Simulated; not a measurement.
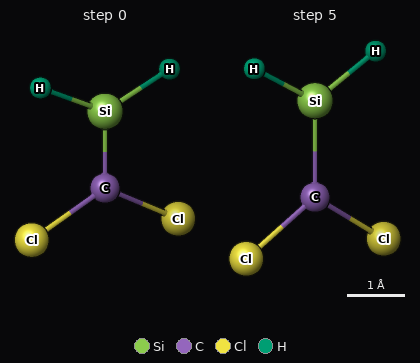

The structure of CH$_{2}$Cl$_{2}$Si before (left) and after (right) a relaxation, at one scale.

A ball-and-stick model, seen from a free direction.



Method: RKS PBE-D4/def2-SVP.

The input:
```yaml
crystal:
  periodic: [false, false, false]
  atoms:
    - {symbol: Si, position_ang: [-0.337677, 0.653889, -0.138522]}
    - {symbol: C, position_ang: [0.291307, -0.564090, 0.119473]}
    - {symbol: Cl, position_ang: [0.019396, -1.226897, 1.699583]}
    - {symbol: Cl, position_ang: [1.238188, -1.208307, -1.183720]}
    - {symbol: H, position_ang: [-0.068953, 1.180920, -1.518060]}
    - {symbol: H, position_ang: [-1.142261, 1.164486, 1.021246]}
basis:
  gaussian: {orbitals: def2-SVP}
hamiltonian: {xc: pbe, dispersion: d4}
relax: {f_tol: 0.03, max_steps: 250}
```

Command:
```bash
dft run in.yaml --threads 2 --pin off --events-out ev --progress --plain --max-ram 4352MiB
```

**What changed between the two?**

Over 5 geometry steps the energy falls by 3.957 eV. The largest force component goes from 22 to 0.025 eV/Å. The largest moves after the best rigid fit, 0.36 Å, are those of Cl3 and Cl4. Largest moves by element: Cl 0.36 Å, H 0.35 Å, Si 0.19 Å, C 0.17 Å. Some distances before and after: Si1–Cl3 2.654 → 3.061 Å, Si1–C2 1.395 → 1.752 Å, Si1–H5 1.501 → 1.491 Å, C2–Cl3 1.735 → 1.740 Å. Among the angles between lasting bonds that change: Cl3–C2–Cl4 128.9° → 115.0°, H5–Si1–H6 133.4° → 120.5°, Si1–C2–Cl3 115.6° → 122.5°.

The run behind this (6 atoms in its input) needed 7 s of wall time on 2 threads of Arm Neoverse V2. The host was shared, and the program was a development build.
